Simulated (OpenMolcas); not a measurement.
# Excited-state calculation, with input and output: CCl2FNSi (part 1 of 2)

- system: CCl2FNSi
- method: RASSCF/ANO-R1, sfX2C (OpenMolcas 26.06)

The geometry comes from this level: PBE0-D4/def2-TZVP.

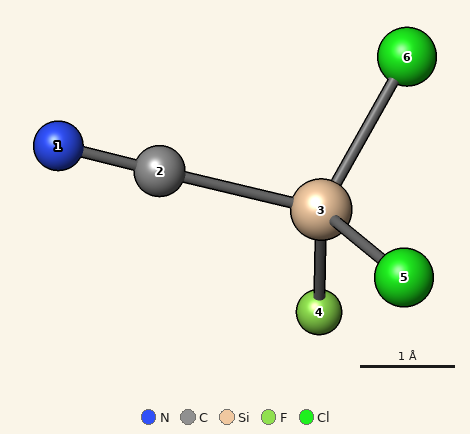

Fig. 1: The input geometry (ball-and-stick view, seen at a tilt; atoms are numbered from 1 in the order of the input). Bond lengths as drawn: Cl–Si 2.01 Å, C–N 1.15 Å, C–Si 1.83 Å and F–Si 1.57 Å.

**Input file**
```
* CCl2FNSi RASSCF

&GATEWAY
 Coord = coord.xyz
 Basis = ANO-R1
 Group = NoSym
 RICD

&SEWARD

&RASSCF
 FileOrb = $CurrDir/step2.RasOrb
 Spin = 1
 Nactel = 6 1 1
 Inactive = 32
 Ras1 = 2
 Ras2 = 2
 Ras3 = 1
 CIRoot = 3 3 1
 OrbListing = Nothing
```

**File coord.xyz**
```
6

N      1.752600    -1.361000     1.114200
C      0.923100    -0.763300     0.585900
Si    -0.381900     0.210300    -0.249400
F     -1.471500    -0.801900    -0.758800
Cl     0.422900     1.177100    -1.812500
Cl    -1.203100     1.474700     1.074300
```

Machine: 1 thread of AMD EPYC (Zen 3), 192 GiB of memory available, shared host.

Launch command:
```bash
export MOLCAS_MEM=1860
pymolcas step7.input > step7.log
```

**Output**
```
--- Start Module: gateway ---

                                              &GATEWAY

                       available to each process: 1.9 GB of memory, 1 thread

++    Symmetry information:
      ---------------------

                    Character Table for C1

                             E
                    a        1  x, y, xy, Rz, z, xz, Ry, yz, Rx, I
--

++    Basis set information:
      ----------------------

      Basis set label: N.ANO-R...3S2P1D.

      Electronic valence basis set:
      ------------------
      Associated Effective Charge   7.000000 au
      Associated Actual Charge      7.000000 au
      Nuclear Model: Finite nucleus - Gaussian distribution
        Gaussian exponent, Xi/bohr**(-2):  6.28656E+08

      Shell  nPrim  nBasis  Cartesian Spherical Contaminant
         s      13       3        X
         p       8       2        X
         d       4       1                 X

      Basis set label: C.ANO-R...3S2P1D.

      Electronic valence basis set:
      ------------------
      Associated Effective Charge   6.000000 au
      Associated Actual Charge      6.000000 au
      Nuclear Model: Finite nucleus - Gaussian distribution
        Gaussian exponent, Xi/bohr**(-2):  6.80775E+08

      Shell  nPrim  nBasis  Cartesian Spherical Contaminant
         s      12       3        X
         p       7       2        X
         d       3       1                 X

      Basis set label: SI.ANO-R...4S3P1D.

      Electronic valence basis set:
      ------------------
      Associated Effective Charge  14.000000 au
      Associated Actual Charge     14.000000 au
      Nuclear Model: Finite nucleus - Gaussian distribution
        Gaussian exponent, Xi/bohr**(-2):  4.34677E+08

      Shell  nPrim  nBasis  Cartesian Spherical Contaminant
         s      16       4        X
         p      11       3        X
         d       7       1                 X

      Basis set label: F.ANO-R...3S2P1D.

      Electronic valence basis set:
      ------------------
      Associated Effective Charge   9.000000 au
      Associated Actual Charge      9.000000 au
      Nuclear Model: Finite nucleus - Gaussian distribution
        Gaussian exponent, Xi/bohr**(-2):  5.35469E+08

      Shell  nPrim  nBasis  Cartesian Spherical Contaminant
         s      13       3        X
         p       8       2        X
         d       4       1                 X

      Basis set label: CL.ANO-R...4S3P1D.

      Electronic valence basis set:
      ------------------
      Associated Effective Charge  17.000000 au
      Associated Actual Charge     17.000000 au
      Nuclear Model: Finite nucleus - Gaussian distribution
        Gaussian exponent, Xi/bohr**(-2):  3.84638E+08

      Shell  nPrim  nBasis  Cartesian Spherical Contaminant
         s      17       4        X
         p      11       3        X
         d       7       1                 X
--

++    Molecular structure info:
      -------------------------

                    ************************************************
                    **** Cartesian Coordinates / bohr, angstrom ****
                    ************************************************

     Center  Label                x              y              z                     x              y              z
        1      N1               3.311934      -2.571917       2.105533              1.752600      -1.361000       1.114200
        2      C2               1.744406      -1.442428       1.107191              0.923100      -0.763300       0.585900
        3      SI3             -0.721686       0.397409      -0.471298             -0.381900       0.210300      -0.249400
        4      F4              -2.780732      -1.515371      -1.433924             -1.471500      -0.801900      -0.758800
        5      CL5              0.799165       2.224397      -3.425129              0.422900       1.177100      -1.812500
        6      CL6             -2.273530       2.786779       2.030133             -1.203100       1.474700       1.074300

                    ***************************************
                    *    InterNuclear Distances / bohr    *
                    ***************************************

               1 N1            2 C2            3 SI3           4 F4            5 CL5           6 CL6
    1 N1       0.000000
    2 C2       2.174759        0.000000
    3 SI3      5.632677        3.458069        0.000000
    4 F4       7.124930        5.190324        2.970698        0.000000
    5 CL5      7.739952        5.906014        3.791568        5.546749        0.000000
    6 CL6      7.740718        5.906083        3.791366        5.546661        6.286303        0.000000

                    *******************************************
                    *    InterNuclear Distances / angstrom    *
                    *******************************************

               1 N1            2 C2            3 SI3           4 F4            5 CL5           6 CL6
    1 N1       0.000000
    2 C2       1.150833        0.000000
    3 SI3      2.980684        1.829931        0.000000
    4 F4       3.770350        2.746601        1.572026        0.000000
    5 CL5      4.095806        3.125328        2.006411        2.935213        0.000000
    6 CL6      4.096212        3.125365        2.006305        2.935166        3.326568        0.000000
--

            Nuclear Potential Energy            414.63722002 au

--- Stop Module: gateway /rc=_RC_ALL_IS_WELL_ ---
--- Module gateway spent 1 second ---

--- Start Module: seward ---

                                              &SEWARD

                       available to each process: 1.9 GB of memory, 1 thread

               SEWARD will generate:
                  Multipole Moment integrals up to order  2
                  Kinetic Energy integrals
                  Nuclear Attraction integrals (finite nuclei - Gaussian type)
                  One-Electron Hamiltonian integrals
                  Velocity integrals
                  Relativistic X2C integrals
                  Orbital angular momentum around ( -0.4007   0.7294  -0.3249 )
                  Velocity quadrupole around ( -0.4007   0.7294  -0.3249 )
                  Atomic mean-field integrals
                  RI decomposed two-electron repulsion integrals stored Cholesky style
                   - acCD auxiliary basis
                   - CD Threshold:   1.00E-04

                   Integrals are discarded if absolute value <: 1.00E-14
                   Integral cutoff threshold is set to       <: 1.00E-16

            Nuclear Potential Energy            414.63722002 au

      Basis set specifications :
      Symmetry species         a
      Basis functions           96

--- Stop Module: seward /rc=_RC_ALL_IS_WELL_ ---
--- Module seward spent 4 seconds ---

--- Start Module: rasscf ---

                                              &RASSCF

                       available to each process: 1.9 GB of memory, 1 thread

      Header of the ONEINT file:
      --------------------------

      OrdInt status: non-squared

      Cartesian coordinates in angstrom:
      -----------------------------------------------------
      No.  Label        X            Y            Z
      -----------------------------------------------------
       1   N1         1.75260000  -1.36100000   1.11420000
       2   C2         0.92310000  -0.76330000   0.58590000
       3   SI3       -0.38190000   0.21030000  -0.24940000
       4   F4        -1.47150000  -0.80190000  -0.75880000
       5   CL5        0.42290000   1.17710000  -1.81250000
       6   CL6       -1.20310000   1.47470000   1.07430000
      -----------------------------------------------------
      Nuclear repulsion energy =  414.63722002

++    Wave function specifications:
      -----------------------------

      Number of closed shell electrons          64
      Number of electrons in active shells       6
      Max number of holes in RAS1 space          1
      Max nr of electrons in RAS3 space          1
      Number of inactive orbitals               32
      Number of active orbitals                  5
      Number of secondary orbitals              59
      Spin quantum number                      0.0
      State symmetry                             1
--

++    Orbital specifications:
      -----------------------

      Symmetry species                           1
                                                 a
      Frozen orbitals                            0
      Inactive orbitals                         32
      Active orbitals                            5
      RAS1 orbitals                              2
      RAS2 orbitals                              2
      RAS3 orbitals                              1
      Secondary orbitals                        59
      Deleted orbitals                           0
      Number of basis functions                 96
--

++    CI expansion specifications:
      ----------------------------

      Number of CSFs                            17
      Number of spin combinations               19
      Number of determinants                    36
      Number of root(s) required                 3
      Root chosen for geometry opt.              3
      CI roots used                              1     2     3
      weights                                0.333 0.333 0.333
      highest root included in the CI            3
      max. size of the explicit Hamiltonian     17
--

++    Optimization specifications:
      ----------------------------

      RASSCF algorithm: LK RI/DF
      Maximum number of macro iterations       200
      Maximum number of SX iterations          100
      Threshold for RASSCF energy            1.000E-08
      Threshold for max MO rotation          1.000E-01
      Threshold for max BLB element          1.000E-04
      Level shift parameter                  5.000E-01
      Make Quasi-Newton update
--

      The MO-coefficients are taken from the file:
      step2.RasOrb
      Title: RASSCF average (pseudo-natural) orbitals

      Total molecular charge    0.00

      ************************************************************************************************************************
      *                                            Wave function control section                                             *
      ************************************************************************************************************************

                                         RASSCF iterations: Energy and convergence statistics
                                         ----------------------------------------------------

          iter iter root      energy       change     param      element    value   shift minimum  type update hh:mm:ss
 Nr of preliminary CI iterations:   1
      Total energies have been shifted. Add                -1000.00 au
        1   1    7    0  -403.28222473    0.00E+00   2.23E-02   35  37 1 -1.10E-02*  0.53   0.00    SX    NO    0:00:00
        2   1    7    0  -403.28259479   -3.70E-04*  1.55E-02   35  37 1 -9.82E-03*  0.53   0.00    SX    NO    0:00:00
        3   1    7    0  -403.28282176   -2.27E-04*  1.04E-02   35  37 1 -8.83E-03*  0.53   0.00    SX    NO    0:00:00
        4   1    7    0  -403.28297558   -1.54E-04*  6.61E-03   35  37 1 -7.98E-03*  0.52   0.00    SX    NO    0:00:00
        5   1    7    0  -403.28308629   -1.11E-04*  2.56E-02   35  37 1 -7.24E-03*  0.52   2.50    QN   YES    0:00:00
        6   1    8    0  -403.28343287   -3.47E-04* -9.44E-03   35  37 1 -2.82E-03*  0.51   1.21    QN   YES    0:00:00
        7   1    8    0  -403.28347552   -4.27E-05* -1.34E-02   33  36 1  2.32E-03*  0.51   2.50    LS   YES    0:00:00
        8   1    9    0  -403.28346325    1.23E-05* -8.38E-03   34  37 1  3.34E-03*  0.51   0.32    QN   YES    0:00:00
        9   1    8    0  -403.28351748   -5.42E-05* -4.21E-02   34  37 1  2.54E-03*  0.51   2.18    QN   YES    0:00:00
       10   1    8    0  -403.28360357   -8.61E-05*  1.39E-02   22  85 1 -1.39E-03*  0.52   0.83    QN   YES    0:00:00
       11   1    8    0  -403.28364972   -4.62E-05*  1.94E-02   27  37 1  8.27E-04*  0.52   2.50    LS   YES    0:00:00
       12   1    9    0  -403.28366739   -1.77E-05*  8.13E-03   35  37 1  1.51E-03*  0.52   0.87    QN   YES    0:00:00
       13   1    9    0  -403.28368675   -1.94E-05*  5.21E-02   35  37 1  1.52E-03*  0.52   2.09    QN   YES    0:00:00
       14   1   10    0  -403.28373012   -4.34E-05*  6.08E-03   28  60 1  1.90E-03*  0.52   0.71    QN   YES    0:00:00
       15   1   10    0  -403.28376636   -3.62E-05*  8.82E-03   35  37 1  1.71E-03*  0.52   2.50    LS   YES    0:00:00
       16   1   10    0  -403.28375270    1.37E-05*  4.08E-03   35  37 1  2.19E-03*  0.52   0.33    LS   YES    0:00:00
       17   1   10    0  -403.28376878   -1.61E-05* -1.41E-02   35  37 1  1.97E-03*  0.52   1.46    QN   YES    0:00:00
       18   1   10    0  -403.28379467   -2.59E-05* -5.68E-02   35  37 1  1.74E-03*  0.52   2.50    QN   YES    0:00:00
       19   1   11    0  -403.28386546   -7.08E-05* -3.89E-02   27  37 1 -1.16E-03*  0.52   1.39    QN   YES    0:00:00
       20   1   11    0  -403.28390287   -3.74E-05* -5.05E-02   30  37 1  7.48E-04*  0.51   2.50    LS   YES    0:00:00
       21   1   12    0  -403.28390789   -5.03E-06*  1.63E-02   34  37 1  1.36E-03*  0.51   0.59    QN   YES    0:00:00
       22   1   12    0  -403.28394003   -3.21E-05* -1.30E-02   34  37 1  1.25E-03*  0.51   2.11    QN   YES    0:00:00
       23   1   11    0  -403.28398371   -4.37E-05* -3.34E-02   27  37 1  7.00E-04*  0.50   1.21    QN   YES    0:00:00
       24   1   12    0  -403.28401176   -2.80E-05* -4.47E-02   27  37 1  6.37E-04*  0.50   2.50    LS   YES    0:00:00
       25   1   12    0  -403.28402718   -1.54E-05*  2.02E-02   30  37 1 -6.27E-04*  0.49   1.28    QN   YES    0:00:00
       26   1   12    0  -403.28404355   -1.64E-05*  2.83E-02   21  37 1 -4.57E-04*  0.49   2.50    LS   YES    0:00:00
       27   1   12    0  -403.28404503   -1.48E-06*  1.63E-02   27  37 1 -6.94E-04*  0.48   0.53    QN   YES    0:00:00
       28   1   12    0  -403.28406066   -1.56E-05* -1.86E-02   27  42 1  5.44E-04*  0.49   1.53    QN   YES    0:00:00
       29   1   12    0  -403.28407460   -1.39E-05* -1.20E-02   21  34 1  4.81E-04*  0.49   1.27    QN   YES    0:00:00
       30   1   12    0  -403.28408604   -1.14E-05* -3.93E-02   34  36 1  4.63E-04*  0.49   2.50    QN   YES    0:00:00
       31   1   12    0  -403.28410594   -1.99E-05* -1.00E-02   34  36 1  4.81E-04*  0.48   1.36    QN   YES    0:00:00
       32   1   11    0  -403.28411394   -8.00E-06* -1.42E-02   34  36 1  3.71E-04*  0.48   2.50    LS   YES    0:00:00
       33   1   12    0  -403.28411850   -4.56E-06* -1.08E-02   32  43 1  3.91E-04*  0.48   1.14    QN   YES    0:00:00
       34   1   11    0  -403.28412570   -7.20E-06* -1.15E-02   28  60 1 -3.20E-04*  0.48   2.09    QN   YES    0:00:00
       35   1   11    0  -403.28413197   -6.27E-06*  5.38E-03   27  36 1  2.53E-04*  0.48   1.19    QN   YES    0:00:00
       36   1   11    0  -403.28413475   -2.78E-06*  1.14E-02   34  36 1 -2.49E-04*  0.48   2.40    QN   YES    0:00:00
       37   1   11    0  -403.28413846   -3.71E-06*  4.87E-03   34  36 1 -2.42E-04*  0.48   1.49    QN   YES    0:00:00
       38   1   10    0  -403.28414061   -2.15E-06*  7.14E-03   36  37 1  2.25E-04*  0.48   2.50    LS   YES    0:00:00
       39   1   10    0  -403.28414212   -1.51E-06* -5.50E-03   27  36 1 -2.79E-04*  0.48   1.40    QN   YES    0:00:00
       40   1   11    0  -403.28414560   -3.48E-06* -1.58E-02   27  36 1 -3.09E-04*  0.48   2.50    QN   YES    0:00:00
       41   1   11    0  -403.28415231   -6.70E-06*  1.05E-02   27  37 1  2.52E-04*  0.48   1.21    QN   YES    0:00:00
       42   1   11    0  -403.28415580   -3.49E-06*  1.51E-02   27  48 1 -2.98E-04*  0.48   2.50    LS   YES    0:00:00
       43   1   11    0  -403.28415845   -2.64E-06*  1.30E-02   27  48 1 -3.25E-04*  0.48   2.50    QN   YES    0:00:00
       44   1   11    0  -403.28416350   -5.05E-06*  1.86E-02   27  42 1 -2.32E-04*  0.48   2.50    LS   YES    0:00:00
       45   1   11    0  -403.28416599   -2.49E-06* -6.45E-03   27  36 1  3.63E-04*  0.48   1.02    QN   YES    0:00:00
       46   1   11    0  -403.28417058   -4.60E-06* -2.50E-02   28  58 1 -2.60E-04*  0.48   2.46    QN   YES    0:00:00
       47   1   11    0  -403.28417834   -7.76E-06*  1.31E-02   31  37 1  3.04E-04*  0.48   0.92    QN   YES    0:00:00
       48   1   11    0  -403.28418160   -3.25E-06*  1.88E-02   31  37 1  2.37E-04*  0.48   2.50    LS   YES    0:00:00
       49   1   11    0  -403.28418359   -1.99E-06*  2.64E-02   15  86 1 -1.58E-04*  0.48   2.50    LS   YES    0:00:00
       50   1   11    0  -403.28418102    2.56E-06*  1.34E-02   21  37 1 -3.96E-04*  0.48   0.12    QN   YES    0:00:00
       51   1   11    0  -403.28418502   -3.99E-06*  2.31E-02   28  60 1 -4.28E-04*  0.48   2.01    QN   YES    0:00:00
       52   1   11    0  -403.28418523   -2.17E-07*  1.17E-02   28  58 1  2.72E-04*  0.48   0.48    LS   YES    0:00:00
       53   1   10    0  -403.28418744   -2.21E-06* -6.23E-03   28  58 1  1.49E-04*  0.48   1.04    QN   YES    0:00:00
       54   1    9    0  -403.28418898   -1.53E-06* -9.13E-03   33  37 1 -1.12E-04*  0.48   2.50    LS   YES    0:00:00
       55   1    9    0  -403.28419002   -1.04E-06* -1.32E-02   33  36 1  1.48E-04*  0.48   2.50    LS   YES    0:00:00
       56   1   11    0  -403.28418898    1.04E-06*  5.45E-03   28  58 1 -2.70E-04*  0.48   0.16    QN   YES    0:00:00
```

Run time: the OpenMolcas run behind this (6 atoms in its input) needed 37 s of wall time on one thread of AMD EPYC 7R43 (Zen 3). The machine was shared with other jobs, which can slow a run.
